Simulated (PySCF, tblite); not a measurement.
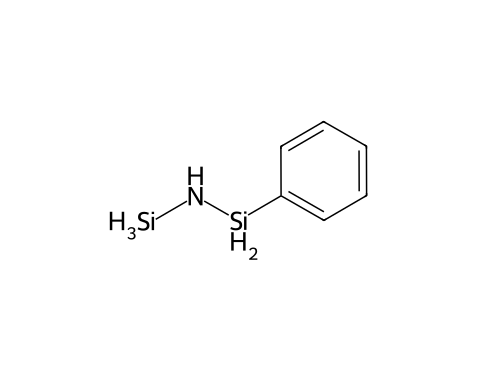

> Write the SMILES.

[SiH3]N[SiH2]c1ccccc1

> What is the molecular formula?

C6H11NSi2.

> An optimisation with GFN2-xTB gave a structure of which point group?

C1. Other conformers may differ.

The parts below concern this one geometry. Atoms keep their numbers from picture to picture. Computed geometry: GFN2-xTB optimisation. A GFN2-xTB frequency run at this geometry shows a minimum.

**Ring current**

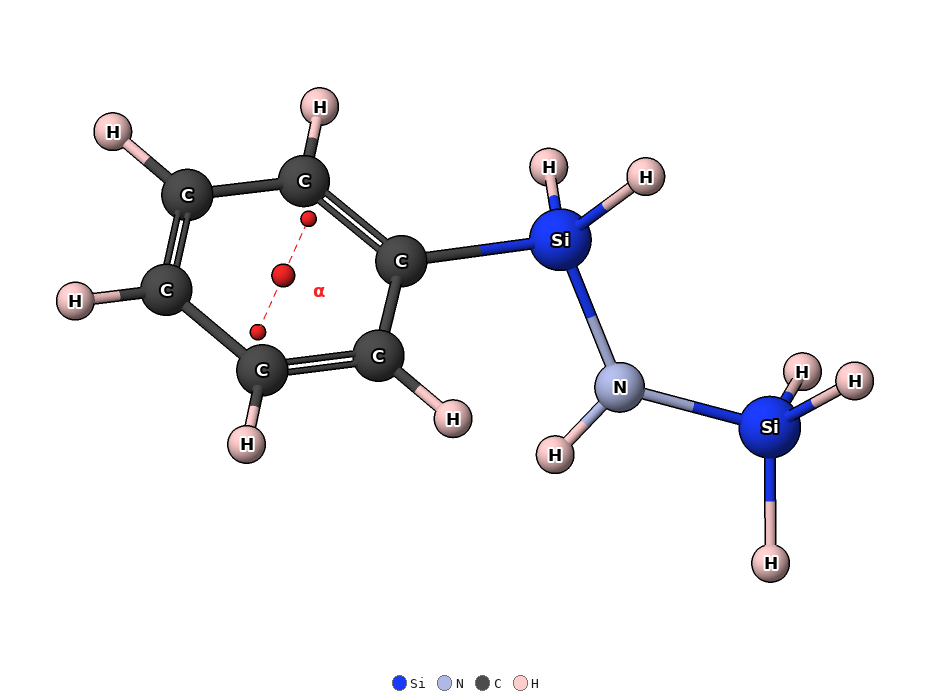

The small points mark where nucleus-independent chemical shifts (NICS) were computed: at the centre of each lettered ring and 1 Å above and below it. A GFN2-xTB frequency run at this geometry shows a minimum. Method: GIAO PBE0/pcSseg-1 NMR shielding, non-relativistic, gas phase (PySCF 2.14.0).

Give NICS(0), NICS(1) and the out-of-plane component NICS(1)zz for each ring (means of the two sides).

```json
{"ring": "α", "members": "C6", "NICS(0)": "−7.8", "NICS(1)": "−11.3", "NICS(1)zz": "−28.9"}
```

Values in ppm.

> What do the values say about the ring currents?

Ring α: diatropic, as in an aromatic ring. NICS is one index among several.

**NMR shielding**

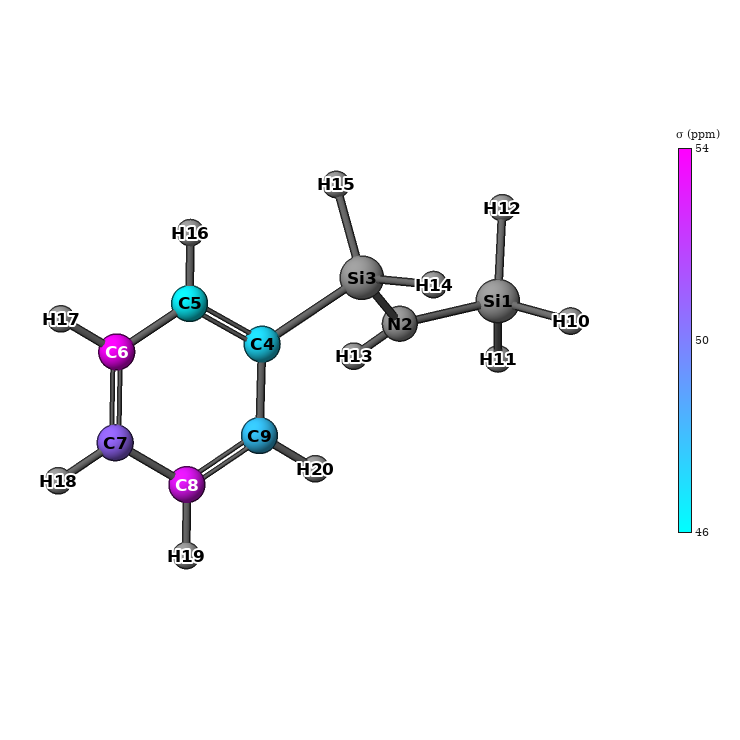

Atoms are coloured by their isotropic NMR shieldings (C only, the others grey). A GFN2-xTB frequency run at this geometry shows a minimum. Level of theory: GIAO PBE0/pcSseg-1 NMR shielding, non-relativistic, gas phase (PySCF 2.14.0).

> Which C atom is the most shielded (lowest chemical shift)?

C6 (53.8 ppm).

> Which C atom is the least shielded (highest chemical shift)?

C5 (46.4 ppm).

> How wide is the range of C shifts?

7.4 ppm.

Give the isotropic NMR shieldings of the C atoms atom by atom.

```csv
atom,σ (ppm)
C4,47.0
C5,46.4
C6,53.8
C7,50.7
C8,53.3
C9,47.7
```

**Dipole moment**

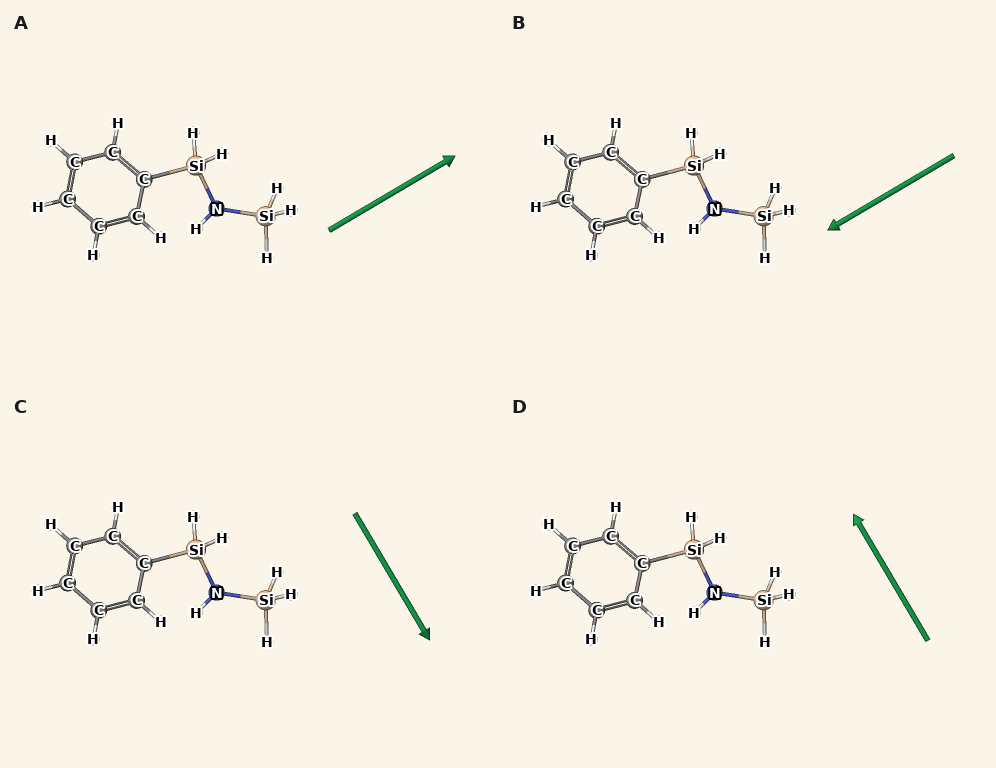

The same molecule four times, each with an arrow. A GFN2-xTB frequency run at this geometry shows a minimum. Method: PBE0/pcSseg-1, gas phase (PySCF 2.14.0).

> Which arrow points along the dipole moment, from the negative to the positive end?

B. The dipole moment is 1.27 D.

**Quadrupole coupling**

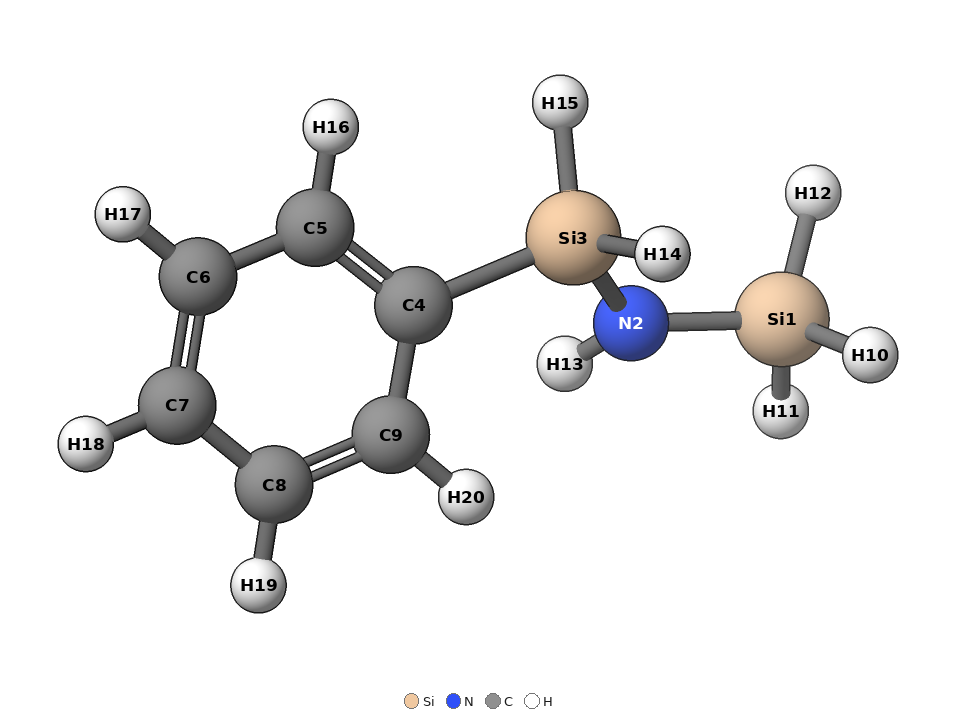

A GFN2-xTB frequency run at this geometry shows a minimum. Electric field gradients from the ground-state density, PBE0/pcSseg-1 (PySCF 2.14.0), non-relativistic apart from any core potentials.

Give the largest field-gradient component, the quadrupole coupling constant and the asymmetry for 14N at N2 (Q = 20.44 mb), 2H at H10 (Q = 2.86 mb), 2H at H11 (Q = 2.86 mb).

```json
{"atom": "N2", "V_zz (a.u.)": "−0.765", "e²qQ/h (MHz)": "−3.68", "η": "0.44"}
{"atom": "H10", "V_zz (a.u.)": "0.162", "e²qQ/h (MHz)": "0.109", "η": "0.03"}
{"atom": "H11", "V_zz (a.u.)": "0.161", "e²qQ/h (MHz)": "0.108", "η": "0.04"}
```

The geometry is semi-empirical. Around Si such bond lengths and angles can be off by a tenth of an ångström or more and by several degrees, and values that hang on the shape move with them.

Wall time with 20 atoms in the input: PBE0/pcSseg-1 NMR shielding in PySCF, 48 s, on one thread of Arm Neoverse V2. The hosts were shared with other jobs.
